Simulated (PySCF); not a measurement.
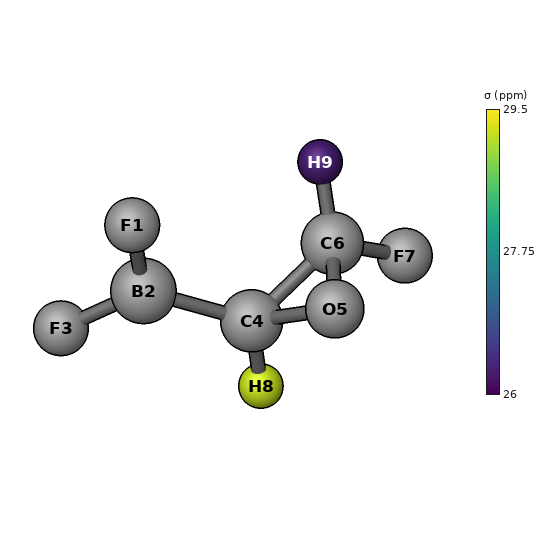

Atoms are coloured by their isotropic NMR shieldings (H only, the others grey). The computed structure is the end point of a PBE0-D3(BJ)/def2-SVP optimisation. No frequency run is at hand to confirm it as a minimum. Method: GIAO WP04/pcSseg-2 NMR shielding, non-relativistic, gas phase (PySCF 2.14.0).

Give the isotropic NMR shieldings of the H atoms atom by atom.

```
atom  σ (ppm)
  H8    29.20
  H9    26.29
```

Timing: the WP04/pcSseg-2 NMR shielding run behind this (9 atoms in its input) took 36 s (wall time) on one thread of Arm Neoverse V1, with a peak memory of 1.1 GiB. The host was shared, so the time is rough.
